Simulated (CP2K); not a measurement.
# AlSiPNH5O (SMILES [AlH2][N]1[SiH2]OP1) at MNDO

Aim: the vertical singlet–triplet gap of AlSiPNH5O at MNDO, from 2 runs. 

The results are computed with CP2K 2026.2.

4 further runs of the same task are left out: 1 that didn't finish, 3 set aside as unsound or not needed.

## 1. The molecule

AlSiPNH5O has 10 atoms, charge 0, and is taken as a singlet. SMILES: `[AlH2][N]1[SiH2]OP1`. The shape comes from GFN2-xTB, which is rough for such elements, and wasn't checked as a minimum.

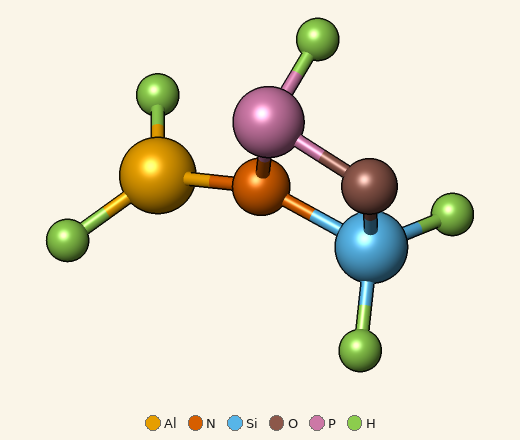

Viewed from a chosen angle; aluminium amber, nitrogen orange, silicon blue, oxygen brown, phosphorus pink, hydrogen green.

## 2. Energy and gradient at MNDO

File molecule.xyz:

```xyz
10

Al    -1.151030     1.675040    -0.137830
N     -0.100190     0.225740     0.045370
Si     0.044860    -1.485160     0.483470
O      1.700350    -1.275180     0.391540
P      1.665880     0.326390    -0.093480
H     -1.463200     2.578820     1.069370
H     -1.661130     2.058180    -1.543900
H     -0.338510    -1.779110     1.853120
H     -0.416470    -2.373840    -0.576990
H      1.719440     0.049120    -1.490680
```

File mol.inp:

```
&GLOBAL
 PROJECT_NAME mol
 RUN_TYPE ENERGY_FORCE
 PRINT_LEVEL MEDIUM
&END GLOBAL
&FORCE_EVAL
 METHOD QUICKSTEP
 &DFT
  &QS
   METHOD MNDO
   EPS_DEFAULT 1.0E-10
   &SE
    &COULOMB
     CUTOFF [angstrom] 50
     RC_RANGE [angstrom] 0
    &END COULOMB
    &EXCHANGE
     CUTOFF [angstrom] 50
     RC_RANGE [angstrom] 0
    &END EXCHANGE
   &END SE
  &END QS
  &POISSON
   PERIODIC NONE
   POISSON_SOLVER ANALYTIC
  &END POISSON
  &SCF
   SCF_GUESS ATOMIC
   EPS_SCF 1.0E-06
   MAX_SCF 80
   &DIAGONALIZATION
    ALGORITHM STANDARD
   &END DIAGONALIZATION
   &MIXING
    METHOD DIRECT_P_MIXING
    ALPHA 0.4
   &END MIXING
  &END SCF
  &PRINT
   &MOMENTS
    PERIODIC F
    REFERENCE COM
    MAX_MOMENT 1
   &END MOMENTS
   &MO ON
    ENERGIES T
    OCCUPATION_NUMBERS T
    NDIGITS 6
    &EACH
     QS_SCF 0
    &END EACH
    ADD_LAST NUMERIC
   &END MO
   &HIRSHFELD OFF
   &END HIRSHFELD
  &END PRINT
 &END DFT
 &SUBSYS
  &CELL
   ABC 11.4 13 11.4
   PERIODIC NONE
  &END CELL
  &TOPOLOGY
   COORD_FILE_NAME molecule.xyz
   COORD_FILE_FORMAT XYZ
   &CENTER_COORDINATES
   &END CENTER_COORDINATES
  &END TOPOLOGY
 &END SUBSYS
 &PRINT
  &FORCES ON
  &END FORCES
 &END PRINT
&END FORCE_EVAL
```

Run with:

```sh
$ OMP_NUM_THREADS=1 cp2k.psmp -i mol.inp > mol.out 2>&1
```

The log of the run:

```text
CP2K| version string:                                       CP2K version 2026.2
[...]
 GLOBAL| Method name                                                        CP2K
[...]
 GLOBAL| Run type                                                   ENERGY_FORCE
[...]
                             - Atoms:                                         10
[...]
                             - Spherical basis functions:                     25
[...]
 Number of electrons:                                                         28
[...]
     1 P_Mix/Diag. 0.40E+00    0.0     0.91159608       -26.9269366542 -2.69E+01
[...]
    18 DIIS/Diag.  0.12E-06    0.0     0.00000019       -32.8511797673 -5.76E-12
  *** SCF run converged in    18 steps ***
  Core-core repulsion energy [eV]:                           1824.53656757179056
  Core Hamiltonian energy [eV]:                             -1423.01796068884323
  Two-electron integral energy [eV]:                        -2590.88933934300439
  Electronic energy [eV]:                                   -2718.46263036034543
  Total energy [eV]:                                         -893.92606278855499
  Atomic reference energy [eV]:                               890.45346112766731
  Heat of formation [kcal/mol]:                               -80.08010304676247
[...]
 SE_DIPOLE| Moment [Debye]          1.98865019       0.62479963      -0.24734173
 SE_DIPOLE| Derivative [a.u.]       0.00000000       0.00000000       0.00000000
 ENERGY| Total FORCE_EVAL ( QS ) energy [hartree]            -32.851179767293537
 FORCES| Atomic forces [hartree/bohr]
 FORCES|   Atom     x               y               z               |f|
 FORCES|      1  7.82343631E-04  2.83341855E-03 -2.14054320E-03   3.63624084E-03
 FORCES|      2  5.54068754E-02  5.32442181E-03  8.44689543E-04   5.56685263E-02
 FORCES|      3 -3.17655798E-02 -1.00466039E-02  6.10188896E-03   3.38706268E-02
 FORCES|      4 -1.40972603E-03  6.04608416E-02 -1.51886338E-02   6.23553951E-02
 FORCES|      5 -5.30258260E-02 -5.46720974E-02 -1.53922465E-02   7.77026236E-02
 FORCES|      6  6.47365813E-03 -2.22269958E-02 -2.66342175E-02   3.52892212E-02
 FORCES|      7  1.13411421E-02 -9.85719273E-03  3.25976953E-02   3.58942264E-02
 FORCES|      8  2.03483472E-03  1.78867430E-03 -2.64414958E-02   2.65799286E-02
 FORCES|      9  4.98994648E-03  1.44425736E-02  2.36149849E-02   2.81274778E-02
 FORCES|     10  5.17233135E-03  1.19529600E-02  2.26378781E-02   2.61170402E-02
 FORCES| Sum     2.22044605E-16 -1.85962357E-15 -8.32667268E-17
 FORCES| Total atomic force                                       1.87468316E-15
[...]
```

Run time: 1.6 s. Hardware: 1 thread of Intel Xeon Platinum 8259CL at 2.50GHz (Skylake/Cascade Lake), shared host; peak memory 0.19 GiB.

## 3. The triplet at the same level

molecule.xyz is that of step 2.

File mol.inp:

```
&FORCE_EVAL
   METHOD QS
   &DFT
      MULTIPLICITY 3
      UNRESTRICTED_KOHN_SHAM T
      &QS
         METHOD MNDO
         EPS_DEFAULT 1.0E-10
         &SE
            &COULOMB
               CUTOFF [angstrom] 50
               RC_RANGE [angstrom] 0
            &END COULOMB
            &EXCHANGE
               CUTOFF [angstrom] 50
               RC_RANGE [angstrom] 0
            &END EXCHANGE
         &END SE
      &END QS
      # cluster boundary conditions
      &POISSON
         PERIODIC NONE
         POISSON_SOLVER ANALYTIC
      &END POISSON
      &SCF
         SCF_GUESS ATOMIC
         EPS_SCF 1.0E-06
         MAX_SCF 80
         ADDED_MOS 2
         &DIAGONALIZATION
            ALGORITHM STANDARD
         &END DIAGONALIZATION
         &MIXING
            METHOD DIRECT_P_MIXING
            ALPHA 0.4
         &END MIXING
      &END SCF
      # extra output
      &PRINT
         &MOMENTS
            PERIODIC F
            REFERENCE COM
            MAX_MOMENT 1
         &END MOMENTS
         &MO ON
            ENERGIES T
            OCCUPATION_NUMBERS T
            NDIGITS 6
            &EACH
               QS_SCF 0
            &END EACH
            ADD_LAST NUMERIC
         &END MO
         &HIRSHFELD OFF
         &END HIRSHFELD
      &END PRINT
   &END DFT
   # atoms, cell and kinds
   &SUBSYS
      # box in angstrom
      &CELL
         ABC 11.4 13 11.4
         PERIODIC NONE
      &END CELL
      &TOPOLOGY
         COORD_FILE_NAME molecule.xyz
         COORD_FILE_FORMAT XYZ
         &CENTER_COORDINATES
         &END CENTER_COORDINATES
      &END TOPOLOGY
   &END SUBSYS
   # extra output
   &PRINT
      &FORCES ON
      &END FORCES
   &END PRINT
&END FORCE_EVAL

&GLOBAL
   PROJECT mol
   RUN_TYPE ENERGY_FORCE
   PRINT_LEVEL MEDIUM
&END GLOBAL
```

Run with:

```sh
$ OMP_NUM_THREADS=1 cp2k.psmp mol.inp > mol.out
```

The log of the run:

```text
CP2K| version string:                                       CP2K version 2026.2
[...]
 GLOBAL| Method name                                                        CP2K
[...]
 GLOBAL| Run type                                                   ENERGY_FORCE
[...]
                             - Atoms:                                         10
[...]
                             - Spherical basis functions:                     25
[...]
 Number of electrons:                                                         15
[...]
     1 P_Mix/Diag. 0.40E+00    0.0     0.45363227       -26.9269366542 -2.69E+01
[...]
    30 DIIS/Diag.  0.12E-06    0.0     0.00000072       -32.7565200927 -1.60E-12
  *** SCF run converged in    30 steps ***
  Core-core repulsion energy [eV]:                           1824.53656757179056
  Core Hamiltonian energy [eV]:                             -1413.83014040272315
  Two-electron integral energy [eV]:                        -2604.11333843172861
  Electronic energy [eV]:                                   -2715.88680961858745
  Total energy [eV]:                                         -891.35024204679712
  Atomic reference energy [eV]:                               890.45346112766731
  Heat of formation [kcal/mol]:                               -20.68026091881952
[...]
 SE_DIPOLE| Moment [Debye]          4.23661223       1.07561834       0.05822028
 SE_DIPOLE| Derivative [a.u.]       0.00000000       0.00000000       0.00000000
 ENERGY| Total FORCE_EVAL ( QS ) energy [hartree]            -32.756520092676602
 FORCES| Atomic forces [hartree/bohr]
 FORCES|   Atom     x               y               z               |f|
 FORCES|      1 -1.28495845E-02  1.21586208E-02 -3.44600227E-03   1.80227305E-02
 FORCES|      2 -2.57610088E-02  2.07140262E-02  1.79123031E-03   3.31045157E-02
 FORCES|      3 -1.66897039E-02 -3.20614535E-02  1.17218353E-02   3.79984795E-02
 FORCES|      4 -5.37289112E-03  4.98005242E-02 -1.20006859E-02   5.15070542E-02
 FORCES|      5  2.67914347E-02 -5.23375737E-02 -2.33723766E-02   6.32714041E-02
 FORCES|      6  8.34921071E-03 -2.20287052E-02 -2.66312633E-02   3.55555531E-02
 FORCES|      7  1.25108196E-02 -1.01638635E-02  3.23024807E-02   3.61009001E-02
 FORCES|      8  2.29217777E-03  3.86360676E-03 -2.62693394E-02   2.66506984E-02
 FORCES|      9  5.20037074E-03  1.65240711E-02  2.22663467E-02   2.82113271E-02
 FORCES|     10  5.52917491E-03  1.35307469E-02  2.36377744E-02   2.77920360E-02
 FORCES| Sum     6.10622664E-16 -1.27675648E-15  4.16333634E-16
 FORCES| Total atomic force                                       1.47522908E-15
[...]
```

Wall time 1.6 s (1 thread of Intel Xeon Platinum 8259CL at 2.50GHz (Skylake/Cascade Lake), shared host); peak memory 0.19 GiB.

## 4. Outcome

Level: MNDO.

| quantity | value |
| --- | --- |
| singlet: total energy | -32.85118 Eh |
| singlet: dipole moment | 2.10 D |
| singlet: HOMO energy | -9.41 eV |
| singlet: heat of formation at this unrelaxed shape | -80.1 kcal/mol |
| singlet: largest force on an atom | 3.996 eV/Å |
| triplet: total energy | -32.75652 Eh |
| triplet: dipole moment | 4.37 D |
| triplet: HOMO energy (highest over α and β) | -6.41 eV |
| triplet: LUMO energy (lowest over α and β) | -1.07 eV |
| triplet: heat of formation at this unrelaxed shape | -20.7 kcal/mol |
| triplet: largest force on an atom | 3.254 eV/Å |
| vertical energy of the triplet above the singlet | 2.576 eV |

**Reading.** At this shape the triplet lies 2.58 eV (59 kcal/mol) above the singlet. The largest force (singlet) is 4.00 eV/Å: the shape isn't a stationary point for this species at this level.
